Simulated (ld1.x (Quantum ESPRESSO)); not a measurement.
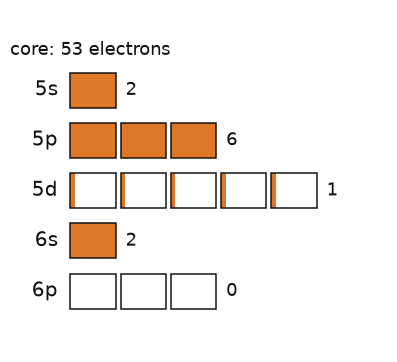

The valence shells of the reference configuration: a box for each of the 2l + 1 orbitals, shaded by the share of the shell that is filled, with the electron count at the right.

## Run report: Gd, pseudopotential generation (part 1 of 2)

- system: gadolinium (Gd, Z = 64), core [Kr] 4d10 4f7, reference valence 5s2 5p6 5d1 6s2 6p0, valence charge 11.
- method: PAW potential, PBEsol, fully relativistic, made with ld1.x (Quantum ESPRESSO) 7.5

### The program's output
```
     Program LD1 v.7.5
 classical turning point too close to mesh           4           3           3
 classical turning point too close to mesh           4           3          -4
 classical turning point too close to mesh           5           2           2
 classical turning point too close to mesh           5           2          -3
 state nlj           4           3   3.5000000000000000       not converged
 state nlj           5           2   1.5000000000000000       not converged
 state nlj           5           2   2.5000000000000000       not converged
 state nlj           6           1  0.50000000000000000       not converged
 state nlj           6           1   1.5000000000000000       not converged
 classical turning point too close to mesh           4           3           3
     --------------------------- All-electron run ----------------------------

     Gd
     dirac relativistic calculation

     atomic number is 64.00
     dft =PBESOL   lsd =0 sic =0 latt =0  beta=0.20 tr2=1.0E-14
     Exchange-correlation= PBESOL
                           (   1   4  10   8   0   0   0)
     mesh =1263 r(mesh) = 101.10069 a.u. xmin = -7.00 dx = 0.01250
     1 Ry =  13.60569312 eV, c = 137.03599908

     n l j   nl                  e(Ry)          e(Ha)          e(eV)
     Spin orbit split results
     1 0 0.5 1S 1( 2.00)     -3677.2255     -1838.6128    -50031.2019
     2 0 0.5 2S 1( 2.00)      -606.8728      -303.4364     -8256.9256
     2 1 0.5 2P 1( 2.00)      -576.2768      -288.1384     -7840.6450
     2 1 1.5 2P 1( 4.00)      -525.1630      -262.5815     -7145.2068
     3 0 0.5 3S 1( 2.00)      -134.5208       -67.2604     -1830.2481
     3 1 0.5 3P 1( 2.00)      -121.2643       -60.6321     -1649.8845
     3 1 1.5 3P 1( 4.00)      -110.7810       -55.3905     -1507.2527
     4 0 0.5 4S 1( 2.00)       -27.0777       -13.5389      -368.4113
     4 1 0.5 4P 1( 2.00)       -21.9190       -10.9595      -298.2235
     4 1 1.5 4P 1( 4.00)       -19.5807        -9.7904      -266.4093
     3 2 1.5 3D 1( 4.00)       -87.8842       -43.9421     -1195.7255
     3 2 2.5 3D 1( 6.00)       -85.5996       -42.7998     -1164.6416
     5 0 0.5 5S 1( 2.00)        -3.6515        -1.8258       -49.6813
     5 1 0.5 5P 1( 2.00)        -2.2307        -1.1153       -30.3496
     5 1 1.5 5P 1( 4.00)        -1.9093        -0.9547       -25.9779
     4 2 1.5 4D 1( 4.00)       -11.0821        -5.5410      -150.7790
     4 2 2.5 4D 1( 6.00)       -10.6593        -5.3297      -145.0272
     4 3 2.5 4F 1( 3.00)        -0.6717        -0.3359        -9.1396
     4 3 3.5 4F 1( 4.00)        -0.6162        -0.3081        -8.3834
     5 2 1.5 5D 1( 0.40)        -0.1998        -0.0999        -2.7178
     5 2 2.5 5D 1( 0.60)        -0.1800        -0.0900        -2.4489
     6 0 0.5 6S 1( 2.00)        -0.3049        -0.1525        -4.1485
     6 1 0.5 6P 1( 0.00)        -0.1097        -0.0549        -1.4929
     6 1 1.5 6P 1( 0.00)        -0.0915        -0.0457        -1.2444
     Averaged results
     1 0     1S 1( 2.00)     -3677.2255     -1838.6128    -50031.2019
     2 0     2S 1( 2.00)      -606.8728      -303.4364     -8256.9256
     2 1     2P 1( 6.00)      -542.2009      -271.1005     -7377.0196
     3 0     3S 1( 2.00)      -134.5208       -67.2604     -1830.2481
     3 1     3P 1( 6.00)      -114.2754       -57.1377     -1554.7966
     4 0     4S 1( 2.00)       -27.0777       -13.5389      -368.4113
     4 1     4P 1( 6.00)       -20.3602       -10.1801      -277.0140
     3 2     3D 1(10.00)       -86.5134       -43.2567     -1177.0751
     5 0     5S 1( 2.00)        -3.6515        -1.8258       -49.6813
     5 1     5P 1( 6.00)        -2.0164        -1.0082       -27.4351
     4 2     4D 1(10.00)       -10.8284        -5.4142      -147.3279
     4 3     4F 1( 7.00)        -0.6400        -0.3200        -8.7075
     5 2     5D 1( 1.00)        -0.1879        -0.0939        -2.5565
     6 0     6S 1( 2.00)        -0.3049        -0.1525        -4.1485
     6 1     6P 1( 0.00)        -0.0975        -0.0488        -1.3272

     final scf error:  5.8E-15 reached in  38 iterations

     Etot =  -22552.491750 Ry,  -11276.245875 Ha, -306842.281906 eV

     Ekin =   24594.776168 Ry,   12297.388084 Ha,  334628.976964 eV
     Encl =  -55412.931592 Ry,  -27706.465796 Ha, -753931.342285 eV
     Eh   =    8757.469181 Ry,    4378.734590 Ha,  119151.438208 eV
     Exc  =    -491.805506 Ry,    -245.902753 Ha,   -6691.354793 eV

     normalization and overlap integrals

     s(1S/1S) =  1.000000  <r> =   0.0219  <r2> =    0.0007  r(max) =   0.0140
     s(2S/2S) =  1.000000  <r> =   0.0928  <r2> =    0.0102  r(max) =   0.0794
     s(2P/2P) =  1.000000  <r> =   0.0775  <r2> =    0.0074  r(max) =   0.0603
     s(2P/2P) =  1.000000  <r> =   0.0843  <r2> =    0.0087  r(max) =   0.0658
     s(3S/3S) =  1.000000  <r> =   0.2441  <r2> =    0.0682  r(max) =   0.2239
     s(3P/3P) =  1.000000  <r> =   0.2337  <r2> =    0.0635  r(max) =   0.2130
     s(3P/3P) =  1.000000  <r> =   0.2468  <r2> =    0.0706  r(max) =   0.2239
     s(4S/4S) =  1.000000  <r> =   0.5529  <r2> =    0.3453  r(max) =   0.5174
     s(4P/4P) =  1.000000  <r> =   0.5648  <r2> =    0.3632  r(max) =   0.5174
     s(4P/4P) =  1.000000  <r> =   0.5944  <r2> =    0.4020  r(max) =   0.5440
     s(3D/3D) =  1.000000  <r> =   0.2188  <r2> =    0.0564  r(max) =   0.1788
     s(3D/3D) =  1.000000  <r> =   0.2229  <r2> =    0.0583  r(max) =   0.1811
     s(5S/5S) =  1.000000  <r> =   1.3329  <r2> =    1.9991  r(max) =   1.1956
     s(5P/5P) =  1.000000  <r> =   1.4953  <r2> =    2.5407  r(max) =   1.3049
     s(5P/5P) =  1.000000  <r> =   1.5921  <r2> =    2.8835  r(max) =   1.3718
     s(4D/4D) =  1.000000  <r> =   0.6301  <r2> =    0.4609  r(max) =   0.5577
     s(4D/4D) =  1.000000  <r> =   0.6406  <r2> =    0.4762  r(max) =   0.5647
     s(4F/4F) =  1.000000  <r> =   0.8594  <r2> =    0.9727  r(max) =   0.5647
     s(4F/4F) =  1.000000  <r> =   0.8724  <r2> =    1.0063  r(max) =   0.5718
     s(5D/5D) =  1.000000  <r> =   2.7798  <r2> =    9.5558  r(max) =   1.9225
     s(5D/5D) =  1.000000  <r> =   2.8846  <r2> =   10.3183  r(max) =   1.9959
     s(6S/6S) =  1.000000  <r> =   3.9726  <r2> =   17.9245  r(max) =   3.3741
     s(6P/6P) =  1.000000  <r> =   5.3187  <r2> =   32.6747  r(max) =   4.3324
     s(6P/6P) =  1.000000  <r> =   5.6902  <r2> =   37.4413  r(max) =   4.6118

     ------------------------ End of All-electron run ------------------------

     --------------------- Generating PAW atomic setup --------------------

      Generating local potential from pseudized AE potential:
      Matching radius rcloc =   2.9500
      Enforcing V''(0)=0 (lloc=-2)

      Local pseudo, rcloc= 2.978 Estimated cut-off energy=     3.73 Ry

      Computing core charge for nlcc:

       r > 1.21 : true rho core
       r < 1.21 : rho core = a sin(br)/r    a=   8.45  b=   2.21

      Integrated core pseudo-charge :   6.50

     Fully relativistic calculation: |psi|^2

     Wfc 5S LC norm =  0.99972840 SC norm =  0.00027160 missing  0.00000000
     Speed at rcutus      0.539 a.u.,  v/c =  0.003935,  (v/c)^2 = -0.00001549

     Wfc 6S LC norm =  0.99997030 SC norm =  0.00002822 missing  0.00000147
     Speed at rcutus      0.395 a.u.,  v/c =  0.002879,  (v/c)^2 =  0.00000829

     Wfc 5P LC norm =  0.99978438 SC norm =  0.00021561 missing  0.00000001
     Speed at rcutus      0.287 a.u.,  v/c =  0.002097,  (v/c)^2 = -0.00000440

     Wfc 5P LC norm =  0.99980862 SC norm =  0.00019134 missing  0.00000004
     Speed at rcutus      0.290 a.u.,  v/c =  0.002116,  (v/c)^2 = -0.00000448

     Wfc 6P LC norm =  0.99998417 SC norm =  0.00001567 missing  0.00000016
     Speed at rcutus      0.291 a.u.,  v/c =  0.002122,  (v/c)^2 =  0.00000450

     Wfc 6P LC norm =  0.99998604 SC norm =  0.00001179 missing  0.00000218
     Speed at rcutus      0.237 a.u.,  v/c =  0.001726,  (v/c)^2 =  0.00000298

     Wfc 5D LC norm =  0.99993278 SC norm =  0.00006721 missing  0.00000002
     Speed at rcutus      0.314 a.u.,  v/c =  0.002289,  (v/c)^2 =  0.00000524

     Wfc 5D LC norm =  0.99993738 SC norm =  0.00006071 missing  0.00000191
     Speed at rcutus      0.326 a.u.,  v/c =  0.002380,  (v/c)^2 =  0.00000566
      Wfc-us  5S rcutus= 2.098  Estimated cut-off energy=    12.48 Ry
      Wfc-us  6S rcutus= 2.098  Estimated cut-off energy=    24.98 Ry
      Wfc-us  5P rcutus= 2.694  Estimated cut-off energy=    12.05 Ry
      Wfc-us  5P rcutus= 2.694  Estimated cut-off energy=    11.90 Ry
      Wfc-us  6P rcutus= 2.694  Estimated cut-off energy=    22.58 Ry
      Wfc-us  6P rcutus= 2.694  Estimated cut-off energy=    22.21 Ry
      Wfc-us  5D rcutus= 3.374  Estimated cut-off energy=    10.16 Ry
      Wfc-us  5D rcutus= 3.374  Estimated cut-off energy=    10.13 Ry
      Wfc-us  5D rcutus= 3.374  Estimated cut-off energy=     9.30 Ry
      Wfc-us  5D rcutus= 3.374  Estimated cut-off energy=     9.21 Ry

     Required augmentation: PSQ   radius:    3.350000

     Q pseudized with Bessel functions
     Expected ecutrho=      66.2222 due to l1=  0   l2=  2

     Estimated PAW energy = -551.481129 Ryd

     The PAW screened D coefficients
    -2.72416    -0.61356     0.00000     0.00000     0.00000     0.00000
     0.00000     0.00000     0.00000     0.00000
    -0.61356    -0.38573     0.00000     0.00000     0.00000     0.00000
     0.00000     0.00000     0.00000     0.00000
     0.00000     0.00000    -2.38334     0.00000    -0.60092     0.00000
     0.00000     0.00000     0.00000     0.00000
     0.00000     0.00000     0.00000    -2.02041     0.00000    -0.51302
     0.00000     0.00000     0.00000     0.00000
     0.00000     0.00000    -0.60092     0.00000    -0.93806     0.00000
     0.00000     0.00000     0.00000     0.00000
     0.00000     0.00000     0.00000    -0.51302     0.00000    -0.58354
     0.00000     0.00000     0.00000     0.00000
     0.00000     0.00000     0.00000     0.00000     0.00000     0.00000
    -0.39003     0.00000    -0.04541     0.00000
     0.00000     0.00000     0.00000     0.00000     0.00000     0.00000
     0.00000    -0.35954     0.00000    -0.05254
     0.00000     0.00000     0.00000     0.00000     0.00000     0.00000
    -0.04541     0.00000     0.22478     0.00000
     0.00000     0.00000     0.00000     0.00000     0.00000     0.00000
     0.00000    -0.05254     0.00000     0.21937

     The PAW descreened D coefficients (US)
    -3.59560    -1.17452     0.00000     0.00000     0.00000     0.00000
     0.00000     0.00000     0.00000     0.00000
    -1.17452    -0.66426     0.00000     0.00000     0.00000     0.00000
     0.00000     0.00000     0.00000     0.00000
     0.00000     0.00000    -1.14005     0.00000    -0.90670     0.00000
     0.00000     0.00000     0.00000     0.00000
     0.00000     0.00000     0.00000    -1.13990     0.00000    -0.75598
     0.00000     0.00000     0.00000     0.00000
     0.00000     0.00000    -0.90670     0.00000    -1.57780     0.00000
     0.00000     0.00000     0.00000     0.00000
     0.00000     0.00000     0.00000    -0.75598     0.00000    -0.99219
     0.00000     0.00000     0.00000     0.00000
     0.00000     0.00000     0.00000     0.00000     0.00000     0.00000
     0.11788     0.00000     0.48034     0.00000
     0.00000     0.00000     0.00000     0.00000     0.00000     0.00000
     0.00000     0.08600     0.00000     0.44448
     0.00000     0.00000     0.00000     0.00000     0.00000     0.00000
     0.48034     0.00000     0.68625     0.00000
     0.00000     0.00000     0.00000     0.00000     0.00000     0.00000
     0.00000     0.44448     0.00000     0.68888

     ------------------- End of pseudopotential generation -------------------

 classical turning point too close to mesh           4           3           3
 classical turning point too close to mesh           4           3          -4
 classical turning point too close to mesh           5           2           2
 classical turning point too close to mesh           5           2          -3
 state nlj           4           3   3.5000000000000000       not converged
 state nlj           5           2   1.5000000000000000       not converged
 state nlj           5           2   2.5000000000000000       not converged
 state nlj           6           1  0.50000000000000000       not converged
 state nlj           6           1   1.5000000000000000       not converged
 classical turning point too close to mesh           4           3           3
     --------------------------- All-electron run ----------------------------

     Gd
     dirac relativistic calculation

     atomic number is 64.00
     dft = SLA  PW   PSX  PSC   lsd =0 sic =0 latt =0  beta=0.20 tr2=1.0E-14
     Exchange-correlation=  SLA  PW   PSX  PSC
                           (   1   4  10   8   0   0   0)
     mesh =1263 r(mesh) = 101.10069 a.u. xmin = -7.00 dx = 0.01250
     1 Ry =  13.60569312 eV, c = 137.03599908

     n l j   nl                  e(Ry)          e(Ha)          e(eV)
     Spin orbit split results
     1 0 0.5 1S 1( 2.00)     -3677.2255     -1838.6128    -50031.2019
     2 0 0.5 2S 1( 2.00)      -606.8728      -303.4364     -8256.9256
     2 1 0.5 2P 1( 2.00)      -576.2768      -288.1384     -7840.6450
     2 1 1.5 2P 1( 4.00)      -525.1630      -262.5815     -7145.2068
     3 0 0.5 3S 1( 2.00)      -134.5208       -67.2604     -1830.2481
     3 1 0.5 3P 1( 2.00)      -121.2643       -60.6321     -1649.8845
     3 1 1.5 3P 1( 4.00)      -110.7810       -55.3905     -1507.2527
     4 0 0.5 4S 1( 2.00)       -27.0777       -13.5389      -368.4113
     4 1 0.5 4P 1( 2.00)       -21.9190       -10.9595      -298.2235
     4 1 1.5 4P 1( 4.00)       -19.5807        -9.7904      -266.4093
     3 2 1.5 3D 1( 4.00)       -87.8842       -43.9421     -1195.7255
     3 2 2.5 3D 1( 6.00)       -85.5996       -42.7998     -1164.6416
     5 0 0.5 5S 1( 2.00)        -3.6515        -1.8258       -49.6813
     5 1 0.5 5P 1( 2.00)        -2.2307        -1.1153       -30.3496
     5 1 1.5 5P 1( 4.00)        -1.9093        -0.9547       -25.9779
     4 2 1.5 4D 1( 4.00)       -11.0821        -5.5410      -150.7790
     4 2 2.5 4D 1( 6.00)       -10.6593        -5.3297      -145.0272
     4 3 2.5 4F 1( 3.00)        -0.6717        -0.3359        -9.1396
     4 3 3.5 4F 1( 4.00)        -0.6162        -0.3081        -8.3834
     5 2 1.5 5D 1( 0.40)        -0.1998        -0.0999        -2.7178
     5 2 2.5 5D 1( 0.60)        -0.1800        -0.0900        -2.4489
     6 0 0.5 6S 1( 2.00)        -0.3049        -0.1525        -4.1485
     6 1 0.5 6P 1( 0.00)        -0.1097        -0.0549        -1.4929
     6 1 1.5 6P 1( 0.00)        -0.0915        -0.0457        -1.2444
     Averaged results
     1 0     1S 1( 2.00)     -3677.2255     -1838.6128    -50031.2019
     2 0     2S 1( 2.00)      -606.8728      -303.4364     -8256.9256
     2 1     2P 1( 6.00)      -542.2009      -271.1005     -7377.0196
     3 0     3S 1( 2.00)      -134.5208       -67.2604     -1830.2481
     3 1     3P 1( 6.00)      -114.2754       -57.1377     -1554.7966
     4 0     4S 1( 2.00)       -27.0777       -13.5389      -368.4113
     4 1     4P 1( 6.00)       -20.3602       -10.1801      -277.0140
     3 2     3D 1(10.00)       -86.5134       -43.2567     -1177.0751
     5 0     5S 1( 2.00)        -3.6515        -1.8258       -49.6813
     5 1     5P 1( 6.00)        -2.0164        -1.0082       -27.4351
     4 2     4D 1(10.00)       -10.8284        -5.4142      -147.3279
     4 3     4F 1( 7.00)        -0.6400        -0.3200        -8.7075
     5 2     5D 1( 1.00)        -0.1879        -0.0939        -2.5565
     6 0     6S 1( 2.00)        -0.3049        -0.1525        -4.1485
     6 1     6P 1( 0.00)        -0.0975        -0.0488        -1.3272

     final scf error:  5.8E-15 reached in  38 iterations

     Etot =  -22552.491750 Ry,  -11276.245875 Ha, -306842.281906 eV

     Ekin =   24594.776168 Ry,   12297.388084 Ha,  334628.976964 eV
     Encl =  -55412.931592 Ry,  -27706.465796 Ha, -753931.342285 eV
     Eh   =    8757.469181 Ry,    4378.734590 Ha,  119151.438208 eV
     Exc  =    -491.805506 Ry,    -245.902753 Ha,   -6691.354793 eV

     normalization and overlap integrals

     s(1S/1S) =  1.000000  <r> =   0.0219  <r2> =    0.0007  r(max) =   0.0140
     s(2S/2S) =  1.000000  <r> =   0.0928  <r2> =    0.0102  r(max) =   0.0794
     s(2P/2P) =  1.000000  <r> =   0.0775  <r2> =    0.0074  r(max) =   0.0603
     s(2P/2P) =  1.000000  <r> =   0.0843  <r2> =    0.0087  r(max) =   0.0658
     s(3S/3S) =  1.000000  <r> =   0.2441  <r2> =    0.0682  r(max) =   0.2239
     s(3P/3P) =  1.000000  <r> =   0.2337  <r2> =    0.0635  r(max) =   0.2130
     s(3P/3P) =  1.000000  <r> =   0.2468  <r2> =    0.0706  r(max) =   0.2239
     s(4S/4S) =  1.000000  <r> =   0.5529  <r2> =    0.3453  r(max) =   0.5174
     s(4P/4P) =  1.000000  <r> =   0.5648  <r2> =    0.3632  r(max) =   0.5174
     s(4P/4P) =  1.000000  <r> =   0.5944  <r2> =    0.4020  r(max) =   0.5440
     s(3D/3D) =  1.000000  <r> =   0.2188  <r2> =    0.0564  r(max) =   0.1788
     s(3D/3D) =  1.000000  <r> =   0.2229  <r2> =    0.0583  r(max) =   0.1811
     s(5S/5S) =  1.000000  <r> =   1.3329  <r2> =    1.9991  r(max) =   1.1956
     s(5P/5P) =  1.000000  <r> =   1.4953  <r2> =    2.5407  r(max) =   1.3049
     s(5P/5P) =  1.000000  <r> =   1.5921  <r2> =    2.8835  r(max) =   1.3718
     s(4D/4D) =  1.000000  <r> =   0.6301  <r2> =    0.4609  r(max) =   0.5577
     s(4D/4D) =  1.000000  <r> =   0.6406  <r2> =    0.4762  r(max) =   0.5647
     s(4F/4F) =  1.000000  <r> =   0.8594  <r2> =    0.9727  r(max) =   0.5647
     s(4F/4F) =  1.000000  <r> =   0.8724  <r2> =    1.0063  r(max) =   0.5718
     s(5D/5D) =  1.000000  <r> =   2.7798  <r2> =    9.5558  r(max) =   1.9225
     s(5D/5D) =  1.000000  <r> =   2.8846  <r2> =   10.3183  r(max) =   1.9959
     s(6S/6S) =  1.000000  <r> =   3.9726  <r2> =   17.9245  r(max) =   3.3741
     s(6P/6P) =  1.000000  <r> =   5.3187  <r2> =   32.6747  r(max) =   4.3324
     s(6P/6P) =  1.000000  <r> =   5.6902  <r2> =   37.4413  r(max) =   4.6118

     ------------------------ End of All-electron run ------------------------

     Computing logarithmic derivative in   3.65972
     Computing logarithmic derivative in   3.65972
     Computing the partial wave expansion
     R is outside the sphere for l=    0 j= 0.50
     R is outside the sphere for l=    0 j= 0.50
     R is outside the sphere for l=    1 j= 0.50
     R is outside the sphere for l=    1 j= 0.50
     R is outside the sphere for l=    1 j= 1.50
     R is outside the sphere for l=    1 j= 1.50
     R is outside the sphere for l=    2 j= 1.50
     R is outside the sphere for l=    2 j= 1.50
     R is outside the sphere for l=    2 j= 2.50
     R is outside the sphere for l=    2 j= 2.50

     ---------------------- Testing the pseudopotential ----------------------

     Gd
     dirac relativistic calculation

     atomic number is 64.00   valence charge is 11.00
     dft = SLA  PW   PSX  PSC   lsd =0 sic =0 latt =0  beta=0.20 tr2=1.0E-14
     mesh =1263 r(mesh) = 101.10069 xmin = -7.00 dx = 0.01250

     n l  j  nl             e AE (Ry)       e PS (Ry)    De AE-PS (Ry)
     1 0 0.5 5S   1( 2.00)       -3.65151       -3.65151       -0.00000
     2 1 0.5 5P   1( 2.00)       -2.23065       -2.23065       -0.00000
     2 1 1.5 5P   1( 4.00)       -1.90934       -1.90934       -0.00000
     3 2 1.5 5D   1( 0.40)       -0.19975       -0.19975       -0.00000
     3 2 2.5 5D   1( 0.60)       -0.17999       -0.17999        0.00000
     2 0 0.5 6S   1( 2.00)       -0.30491       -0.30491        0.00000
     3 1 0.5 6P   1( 0.00)       -0.10973       -0.10972       -0.00000
     3 1 1.5 6P   1( 0.00)       -0.09146       -0.09146       -0.00000

     eps = 1.4E-15  iter = 11

     Etot =  -22552.491750 Ry,  -11276.245875 Ha, -306842.281906 eV
     Etotps =  -551.481128 Ry,    -275.740564 Ha,   -7503.282994 eV

     Ekin =     146.732717 Ry,      73.366359 Ha,    1996.400319 eV
     Encl =    -262.684097 Ry,    -131.342049 Ha,   -3573.999216 eV
     Ehrt =      56.275760 Ry,      28.137880 Ha,     765.670723 eV
     Ecxc =    -491.805508 Ry,    -245.902754 Ha,   -6691.354820 eV
     (Ecc =      -8.516364 Ry,      -4.258182 Ha,    -115.871038 eV)

     ---------------------- End of pseudopotential test ----------------------
```

### Output of the test run (extracts)
```
     ---------------------- Testing the pseudopotential ----------------------

     Gd
     dirac relativistic calculation

     atomic number is 64.00   valence charge is 11.00
     dft =SLA  PW   PSX  PSC   lsd =0 sic =0 latt =0  beta=0.20 tr2=1.0E-14
     mesh =1263 r(mesh) = 101.10069 xmin = -7.00 dx = 0.01250

     n l  j  nl             e AE (Ry)       e PS (Ry)    De AE-PS (Ry)
     1 0 0.5 5S   1( 2.00)       -3.65151       -3.65151       -0.00000
     2 1 0.5 5P   1( 2.00)       -2.23065       -2.23065       -0.00000
     2 1 1.5 5P   1( 4.00)       -1.90934       -1.90934       -0.00000
     3 2 1.5 5D   1( 0.40)       -0.19975       -0.19975       -0.00000
     3 2 2.5 5D   1( 0.60)       -0.17999       -0.17999        0.00000
     2 0 0.5 6S   1( 2.00)       -0.30491       -0.30491        0.00000
     3 1 0.5 6P   1( 0.00)       -0.10973       -0.10972       -0.00000
     3 1 1.5 6P   1( 0.00)       -0.09146       -0.09146       -0.00000

     eps = 8.3E-15  iter = 15

     Etot =  -22552.491752 Ry,  -11276.245876 Ha, -306842.281942 eV
     Etotps =  -551.481128 Ry,    -275.740564 Ha,   -7503.282991 eV

     Ekin =     146.732717 Ry,      73.366359 Ha,    1996.400319 eV
     Encl =    -262.684097 Ry,    -131.342049 Ha,   -3573.999213 eV
     Ehrt =      56.275760 Ry,      28.137880 Ha,     765.670723 eV
     Ecxc =    -491.805508 Ry,    -245.902754 Ha,   -6691.354820 eV
     (Ecc =      -8.516364 Ry,      -4.258182 Ha,    -115.871038 eV)

     ---------------------- End of pseudopotential test ----------------------
```

(Continued in part 2.) Outcome of the run: generated.

Time and hardware: the run behind this needed 6.6 s on one thread (processor not recorded).
